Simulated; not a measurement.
# CH₈OSeSi: molecular dynamics (part 1 of 3)

The run: molecular dynamics of CH₈OSeSi. Method and program: RKS PBE0/def2-SVP.

It belongs to a series of runs on one base structure; here: dynamics from the highest image of the converged band.

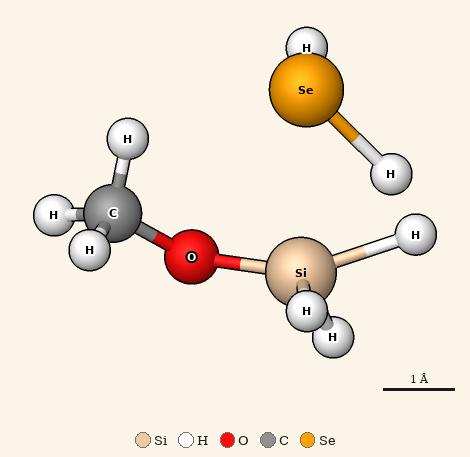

*The structure as given in the input (ball-and-stick view, seen at a tilt).*

Bond lengths as drawn: C–H 1.10 to 1.11 Å, C–O 1.40 Å, H–Se 1.47 to 1.78 Å, H–Si 1.49 to 1.71 Å and O–Si 1.66 Å.

**Input file**
```yaml
crystal:
  periodic: [false, false, false]
  atoms:
    - { symbol: Si, position_ang: [0.369713, -0.171815, 1.097489] }
    - { symbol: H, position_ang: [2.058633, -0.369421, 1.244831] }
    - { symbol: O, position_ang: [-1.011311, -0.568302, 0.269635] }
    - { symbol: C, position_ang: [-1.717078, 0.122616, -0.718917] }
    - { symbol: H, position_ang: [0.29513, -1.288488, 2.084327] }
    - { symbol: H, position_ang: [0.393862, 1.202661, 1.6673] }
    - { symbol: H, position_ang: [2.128553, 0.04415, 0.338092] }
    - { symbol: Se, position_ang: [1.574979, 0.729688, -1.212322] }
    - { symbol: H, position_ang: [-2.111056, 1.084576, -0.346429] }
    - { symbol: H, position_ang: [-1.075245, 0.339088, -1.593011] }
    - { symbol: H, position_ang: [-2.563502, -0.502097, -1.041148] }
    - { symbol: H, position_ang: [1.657224, -0.622759, -1.789843] }
basis:
  gaussian: { orbitals: def2-SVP }
hamiltonian:
  xc: pbe0
md:
  timestep: 0.5
  n_steps: 200
  ensemble: nve
  temperature: 300.0
  initial_velocities: maxwell_boltzmann
  seed: 11903
```

Machine: 2 threads of AMD EPYC (Zen 5), 16 GiB of memory available, shared host.

Command:
```bash
dft run input.yaml --threads 2 --pin off --max-ram 3072MiB --backend cpu --events-out ev --progress --plain --runs-dir out
```

**Log**
```
Engine: dft, x86_64-unknown-linux-gnu
Functional definition: PBE0
  parameter a = 0.25
  parameter kappa = 0.804
  parameter beta = 0.06672455060314922
  exchange = (1 - a)*pbe_x(kappa = kappa, mu = beta*pi^2/3) + a*exact_x
  correlation = pbe_c(beta = beta)
1246 factors; integrals over basis functions are off by at most 4.4e-4 eV
mean field evaluation 1: about -76408.9861 eV, gradient 4.2e1 eV
mean field evaluation 2: about -76401.0246 eV, gradient 7.6e1 eV
mean field evaluation 4: about -76412.5946 eV, gradient 3.3e0 eV
mean field evaluation 8: about -76412.6311 eV, gradient 5.4e-2 eV
mean field -76412.63109438 eV, -2808.1123983767 hartree, gradient 4.4e-5 eV, S^2 0.000000; 0 other end points of the search recorded, 0 dependent functions left out
the calculation of the forces begins
reference -76412.63112144 eV, -2808.1123993711 hartree; 35, 35 occupied and 83, 83 virtual orbitals, 1246 factors
md step     0: t =     0.00 fs  T =   300.0 K  F+E_penalty+E_count = -76412.63109438 eV  E_kin = 0.387780 eV  conserved = -76412.24331438 eV  (25 SCF iters)
these checks for a lower state are left out or cut short: starts, cluster_reference, orbital_swaps, neighbouring_geometries, increment
1246 factors; integrals over basis functions are off by at most 4.5e-4 eV
mean field evaluation 16: about -76412.6078 eV, gradient 9.7e-1 eV
mean field -76412.62348036 eV, -2808.1121185669 hartree, gradient 7.6e-5 eV, S^2 0.000000; 0 other end points of the search recorded, 0 dependent functions left out
the calculation of the forces begins
reference -76412.62350739 eV, -2808.1121195602 hartree; 35, 35 occupied and 83, 83 virtual orbitals, 1246 factors
md step     1: t =     0.50 fs  T =   294.2 K  F+E_penalty+E_count = -76412.62348036 eV  E_kin = 0.380253 eV  conserved = -76412.24322783 eV  (27 SCF iters)
[... from here on the SCF iterations and repeated set-up lines of each step are left out, up to the last step ...]
md step     2: t =     1.00 fs  T =   277.7 K  F+E_penalty+E_count = -76412.60188061 eV  E_kin = 0.358938 eV  conserved = -76412.24294295 eV  (27 SCF iters)
md step     3: t =     1.50 fs  T =   254.0 K  F+E_penalty+E_count = -76412.57082082 eV  E_kin = 0.328282 eV  conserved = -76412.24253909 eV  (27 SCF iters)
md step     4: t =     2.00 fs  T =   227.8 K  F+E_penalty+E_count = -76412.53664967 eV  E_kin = 0.294507 eV  conserved = -76412.24214234 eV  (27 SCF iters)
md step     5: t =     2.50 fs  T =   204.0 K  F+E_penalty+E_count = -76412.50559407 eV  E_kin = 0.263719 eV  conserved = -76412.24187503 eV  (27 SCF iters)
md step     6: t =     3.00 fs  T =   185.7 K  F+E_penalty+E_count = -76412.48186219 eV  E_kin = 0.240056 eV  conserved = -76412.24180581 eV  (27 SCF iters)
md step     7: t =     3.50 fs  T =   173.8 K  F+E_penalty+E_count = -76412.46659063 eV  E_kin = 0.224671 eV  conserved = -76412.24191972 eV  (27 SCF iters)
md step     8: t =     4.00 fs  T =   167.0 K  F+E_penalty+E_count = -76412.45805212 eV  E_kin = 0.215916 eV  conserved = -76412.24213566 eV  (27 SCF iters)
md step     9: t =     4.50 fs  T =   162.9 K  F+E_penalty+E_count = -76412.45287694 eV  E_kin = 0.210524 eV  conserved = -76412.24235306 eV  (27 SCF iters)
md step    10: t =     5.00 fs  T =   158.7 K  F+E_penalty+E_count = -76412.44760817 eV  E_kin = 0.205114 eV  conserved = -76412.24249389 eV  (27 SCF iters)
md step    11: t =     5.50 fs  T =   152.7 K  F+E_penalty+E_count = -76412.43994173 eV  E_kin = 0.197420 eV  conserved = -76412.24252188 eV  (27 SCF iters)
md step    12: t =     6.00 fs  T =   144.6 K  F+E_penalty+E_count = -76412.42933010 eV  E_kin = 0.186889 eV  conserved = -76412.24244084 eV  (27 SCF iters)
md step    13: t =     6.50 fs  T =   135.1 K  F+E_penalty+E_count = -76412.41695263 eV  E_kin = 0.174669 eV  conserved = -76412.24228413 eV  (27 SCF iters)
md step    14: t =     7.00 fs  T =   126.2 K  F+E_penalty+E_count = -76412.40520927 eV  E_kin = 0.163108 eV  conserved = -76412.24210110 eV  (27 SCF iters)
md step    15: t =     7.50 fs  T =   119.9 K  F+E_penalty+E_count = -76412.39693158 eV  E_kin = 0.154984 eV  conserved = -76412.24194804 eV  (27 SCF iters)
md step    16: t =     8.00 fs  T =   118.1 K  F+E_penalty+E_count = -76412.39449370 eV  E_kin = 0.152621 eV  conserved = -76412.24187227 eV  (27 SCF iters)
md step    17: t =     8.50 fs  T =   121.6 K  F+E_penalty+E_count = -76412.39904963 eV  E_kin = 0.157148 eV  conserved = -76412.24190162 eV  (27 SCF iters)
md step    18: t =     9.00 fs  T =   130.0 K  F+E_penalty+E_count = -76412.41010678 eV  E_kin = 0.168075 eV  conserved = -76412.24203195 eV  (27 SCF iters)
md step    19: t =     9.50 fs  T =   141.9 K  F+E_penalty+E_count = -76412.42559757 eV  E_kin = 0.183370 eV  conserved = -76412.24222717 eV  (27 SCF iters)
md step    20: t =    10.00 fs  T =   154.7 K  F+E_penalty+E_count = -76412.44244947 eV  E_kin = 0.200019 eV  conserved = -76412.24243008 eV  (27 SCF iters)
md step    21: t =    10.50 fs  T =   166.3 K  F+E_penalty+E_count = -76412.45749322 eV  E_kin = 0.214916 eV  conserved = -76412.24257740 eV  (27 SCF iters)
md step    22: t =    11.00 fs  T =   174.7 K  F+E_penalty+E_count = -76412.46844845 eV  E_kin = 0.225828 eV  conserved = -76412.24262003 eV  (27 SCF iters)
md step    23: t =    11.50 fs  T =   179.6 K  F+E_penalty+E_count = -76412.47467825 eV  E_kin = 0.232137 eV  conserved = -76412.24254132 eV  (27 SCF iters)
md step    24: t =    12.00 fs  T =   181.8 K  F+E_penalty+E_count = -76412.47742670 eV  E_kin = 0.235057 eV  conserved = -76412.24236962 eV  (27 SCF iters)
md step    25: t =    12.50 fs  T =   183.5 K  F+E_penalty+E_count = -76412.47935421 eV  E_kin = 0.237177 eV  conserved = -76412.24217687 eV  (27 SCF iters)
md step    26: t =    13.00 fs  T =   186.7 K  F+E_penalty+E_count = -76412.48342093 eV  E_kin = 0.241368 eV  conserved = -76412.24205297 eV  (27 SCF iters)
md step    27: t =    13.50 fs  T =   193.0 K  F+E_penalty+E_count = -76412.49151445 eV  E_kin = 0.249450 eV  conserved = -76412.24206438 eV  (27 SCF iters)
md step    28: t =    14.00 fs  T =   202.1 K  F+E_penalty+E_count = -76412.50345419 eV  E_kin = 0.261239 eV  conserved = -76412.24221569 eV  (27 SCF iters)
md step    29: t =    14.50 fs  T =   212.3 K  F+E_penalty+E_count = -76412.51691627 eV  E_kin = 0.274469 eV  conserved = -76412.24244679 eV  (27 SCF iters)
md step    30: t =    15.00 fs  T =   221.0 K  F+E_penalty+E_count = -76412.52834755 eV  E_kin = 0.285686 eV  conserved = -76412.24266116 eV  (27 SCF iters)
md step    31: t =    15.50 fs  T =   225.6 K  F+E_penalty+E_count = -76412.53443976 eV  E_kin = 0.291669 eV  conserved = -76412.24277052 eV  (27 SCF iters)
md step    32: t =    16.00 fs  T =   225.0 K  F+E_penalty+E_count = -76412.53350555 eV  E_kin = 0.290780 eV  conserved = -76412.24272600 eV  (27 SCF iters)
md step    33: t =    16.50 fs  T =   219.5 K  F+E_penalty+E_count = -76412.52625368 eV  E_kin = 0.283725 eV  conserved = -76412.24252903 eV  (27 SCF iters)
md step    34: t =    17.00 fs  T =   211.6 K  F+E_penalty+E_count = -76412.51577131 eV  E_kin = 0.273543 eV  conserved = -76412.24222810 eV  (27 SCF iters)
md step    35: t =    17.50 fs  T =   204.9 K  F+E_penalty+E_count = -76412.50677787 eV  E_kin = 0.264876 eV  conserved = -76412.24190217 eV  (26 SCF iters)
md step    36: t =    18.00 fs  T =   203.3 K  F+E_penalty+E_count = -76412.50439033 eV  E_kin = 0.262749 eV  conserved = -76412.24164100 eV  (26 SCF iters)
md step    37: t =    18.50 fs  T =   209.8 K  F+E_penalty+E_count = -76412.51272779 eV  E_kin = 0.271210 eV  conserved = -76412.24151821 eV  (26 SCF iters)
md step    38: t =    19.00 fs  T =   226.0 K  F+E_penalty+E_count = -76412.53375647 eV  E_kin = 0.292187 eV  conserved = -76412.24156979 eV  (25 SCF iters)
md step    39: t =    19.50 fs  T =   251.4 K  F+E_penalty+E_count = -76412.56672700 eV  E_kin = 0.324945 eV  conserved = -76412.24178249 eV  (28 SCF iters)
md step    40: t =    20.00 fs  T =   283.4 K  F+E_penalty+E_count = -76412.60838345 eV  E_kin = 0.366284 eV  conserved = -76412.24209920 eV  (25 SCF iters)
md step    41: t =    20.50 fs  T =   318.3 K  F+E_penalty+E_count = -76412.65386076 eV  E_kin = 0.411423 eV  conserved = -76412.24243756 eV  (25 SCF iters)
md step    42: t =    21.00 fs  T =   352.2 K  F+E_penalty+E_count = -76412.69798100 eV  E_kin = 0.455269 eV  conserved = -76412.24271243 eV  (26 SCF iters)
md step    43: t =    21.50 fs  T =   382.0 K  F+E_penalty+E_count = -76412.73659339 eV  E_kin = 0.493738 eV  conserved = -76412.24285586 eV  (26 SCF iters)
md step    44: t =    22.00 fs  T =   406.0 K  F+E_penalty+E_count = -76412.76764249 eV  E_kin = 0.524812 eV  conserved = -76412.24283089 eV  (26 SCF iters)
md step    45: t =    22.50 fs  T =   424.8 K  F+E_penalty+E_count = -76412.79172162 eV  E_kin = 0.549074 eV  conserved = -76412.24264753 eV  (25 SCF iters)
md step    46: t =    23.00 fs  T =   440.6 K  F+E_penalty+E_count = -76412.81190137 eV  E_kin = 0.569539 eV  conserved = -76412.24236285 eV  (25 SCF iters)
md step    47: t =    23.50 fs  T =   457.0 K  F+E_penalty+E_count = -76412.83278084 eV  E_kin = 0.590704 eV  conserved = -76412.24207714 eV  (25 SCF iters)
md step    48: t =    24.00 fs  T =   477.4 K  F+E_penalty+E_count = -76412.85892886 eV  E_kin = 0.617034 eV  conserved = -76412.24189484 eV  (24 SCF iters)
md step    49: t =    24.50 fs  T =   503.9 K  F+E_penalty+E_count = -76412.89326789 eV  E_kin = 0.651383 eV  conserved = -76412.24188476 eV  (24 SCF iters)
md step    50: t =    25.00 fs  T =   536.9 K  F+E_penalty+E_count = -76412.93606014 eV  E_kin = 0.694018 eV  conserved = -76412.24204237 eV  (25 SCF iters)
md step    51: t =    25.50 fs  T =   574.6 K  F+E_penalty+E_count = -76412.98497121 eV  E_kin = 0.742671 eV  conserved = -76412.24229975 eV  (25 SCF iters)
md step    52: t =    26.00 fs  T =   613.9 K  F+E_penalty+E_count = -76413.03611390 eV  E_kin = 0.793554 eV  conserved = -76412.24255979 eV  (25 SCF iters)
md step    53: t =    26.50 fs  T =   652.0 K  F+E_penalty+E_count = -76413.08554165 eV  E_kin = 0.842800 eV  conserved = -76412.24274117 eV  (25 SCF iters)
md step    54: t =    27.00 fs  T =   686.8 K  F+E_penalty+E_count = -76413.13053047 eV  E_kin = 0.887728 eV  conserved = -76412.24280268 eV  (25 SCF iters)
md step    55: t =    27.50 fs  T =   717.5 K  F+E_penalty+E_count = -76413.17023061 eV  E_kin = 0.927479 eV  conserved = -76412.24275146 eV  (25 SCF iters)
md step    56: t =    28.00 fs  T =   745.0 K  F+E_penalty+E_count = -76413.20557718 eV  E_kin = 0.962946 eV  conserved = -76412.24263068 eV  (25 SCF iters)
md step    57: t =    28.50 fs  T =   770.6 K  F+E_penalty+E_count = -76413.23862220 eV  E_kin = 0.996122 eV  conserved = -76412.24250056 eV  (25 SCF iters)
md step    58: t =    29.00 fs  T =   796.2 K  F+E_penalty+E_count = -76413.27158070 eV  E_kin = 1.029162 eV  conserved = -76412.24241861 eV  (25 SCF iters)
md step    59: t =    29.50 fs  T =   822.8 K  F+E_penalty+E_count = -76413.30592105 eV  E_kin = 1.063500 eV  conserved = -76412.24242073 eV  (25 SCF iters)
md step    60: t =    30.00 fs  T =   850.4 K  F+E_penalty+E_count = -76413.34178861 eV  E_kin = 1.099276 eV  conserved = -76412.24251212 eV  (25 SCF iters)
md step    61: t =    30.50 fs  T =   878.3 K  F+E_penalty+E_count = -76413.37791424 eV  E_kin = 1.135247 eV  conserved = -76412.24266771 eV  (26 SCF iters)
md step    62: t =    31.00 fs  T =   904.5 K  F+E_penalty+E_count = -76413.41199406 eV  E_kin = 1.169151 eV  conserved = -76412.24284260 eV  (26 SCF iters)
md step    63: t =    31.50 fs  T =   927.1 K  F+E_penalty+E_count = -76413.44138301 eV  E_kin = 1.198397 eV  conserved = -76412.24298648 eV  (26 SCF iters)
md step    64: t =    32.00 fs  T =   944.5 K  F+E_penalty+E_count = -76413.46389416 eV  E_kin = 1.220839 eV  conserved = -76412.24305556 eV  (26 SCF iters)
md step    65: t =    32.50 fs  T =   955.8 K  F+E_penalty+E_count = -76413.47851834 eV  E_kin = 1.235502 eV  conserved = -76412.24301609 eV  (26 SCF iters)
md step    66: t =    33.00 fs  T =   961.7 K  F+E_penalty+E_count = -76413.48593397 eV  E_kin = 1.243075 eV  conserved = -76412.24285865 eV  (26 SCF iters)
md step    67: t =    33.50 fs  T =   964.0 K  F+E_penalty+E_count = -76413.48863382 eV  E_kin = 1.246026 eV  conserved = -76412.24260763 eV  (28 SCF iters)
md step    68: t =    34.00 fs  T =   965.6 K  F+E_penalty+E_count = -76413.49050155 eV  E_kin = 1.248172 eV  conserved = -76412.24232974 eV  (28 SCF iters)
md step    69: t =    34.50 fs  T =   969.9 K  F+E_penalty+E_count = -76413.49575760 eV  E_kin = 1.253640 eV  conserved = -76412.24211777 eV  (29 SCF iters)
md step    70: t =    35.00 fs  T =   979.0 K  F+E_penalty+E_count = -76413.50752568 eV  E_kin = 1.265473 eV  conserved = -76412.24205267 eV  (29 SCF iters)
md step    71: t =    35.50 fs  T =   993.7 K  F+E_penalty+E_count = -76413.52659363 eV  E_kin = 1.284429 eV  conserved = -76412.24216429 eV  (29 SCF iters)
md step    72: t =    36.00 fs  T =  1012.4 K  F+E_penalty+E_count = -76413.55098235 eV  E_kin = 1.308574 eV  conserved = -76412.24240881 eV  (28 SCF iters)
md step    73: t =    36.50 fs  T =  1032.0 K  F+E_penalty+E_count = -76413.57663315 eV  E_kin = 1.333948 eV  conserved = -76412.24268468 eV  (29 SCF iters)
md step    74: t =    37.00 fs  T =  1049.1 K  F+E_penalty+E_count = -76413.59896454 eV  E_kin = 1.356085 eV  conserved = -76412.24287994 eV  (29 SCF iters)
md step    75: t =    37.50 fs  T =  1061.2 K  F+E_penalty+E_count = -76413.61459821 eV  E_kin = 1.371676 eV  conserved = -76412.24292264 eV  (29 SCF iters)
md step    76: t =    38.00 fs  T =  1067.4 K  F+E_penalty+E_count = -76413.62252116 eV  E_kin = 1.379720 eV  conserved = -76412.24280121 eV  (28 SCF iters)
md step    77: t =    38.50 fs  T =  1069.0 K  F+E_penalty+E_count = -76413.62430618 eV  E_kin = 1.381744 eV  conserved = -76412.24256201 eV  (29 SCF iters)
md step    78: t =    39.00 fs  T =  1068.5 K  F+E_penalty+E_count = -76413.62340528 eV  E_kin = 1.381112 eV  conserved = -76412.24229343 eV  (29 SCF iters)
md step    79: t =    39.50 fs  T =  1069.0 K  F+E_penalty+E_count = -76413.62383100 eV  E_kin = 1.381747 eV  conserved = -76412.24208399 eV  (29 SCF iters)
md step    80: t =    40.00 fs  T =  1072.9 K  F+E_penalty+E_count = -76413.62878200 eV  E_kin = 1.386789 eV  conserved = -76412.24199283 eV  (36 SCF iters)
md step    81: t =    40.50 fs  T =  1081.3 K  F+E_penalty+E_count = -76413.63971162 eV  E_kin = 1.397680 eV  conserved = -76412.24203144 eV  (30 SCF iters)
md step    82: t =    41.00 fs  T =  1093.9 K  F+E_penalty+E_count = -76413.65611882 eV  E_kin = 1.413950 eV  conserved = -76412.24216884 eV  (36 SCF iters)
md step    83: t =    41.50 fs  T =  1109.1 K  F+E_penalty+E_count = -76413.67599070 eV  E_kin = 1.433637 eV  conserved = -76412.24235340 eV  (36 SCF iters)
md step    84: t =    42.00 fs  T =  1124.9 K  F+E_penalty+E_count = -76413.69657644 eV  E_kin = 1.454040 eV  conserved = -76412.24253636 eV  (34 SCF iters)
md step    85: t =    42.50 fs  T =  1139.2 K  F+E_penalty+E_count = -76413.71515029 eV  E_kin = 1.472468 eV  conserved = -76412.24268258 eV  (36 SCF iters)
md step    86: t =    43.00 fs  T =  1150.3 K  F+E_penalty+E_count = -76413.72958530 eV  E_kin = 1.486816 eV  conserved = -76412.24276892 eV  (36 SCF iters)
md step    87: t =    43.50 fs  T =  1157.3 K  F+E_penalty+E_count = -76413.73872866 eV  E_kin = 1.495947 eV  conserved = -76412.24278171 eV  (35 SCF iters)
```

Cost: the PBE0/def2-SVP dynamics run behind this (12 atoms in its input) took 4.4 min of wall time on 2 threads of AMD EPYC 9R45 (Zen 5). The machine was shared, and the program was a development build.
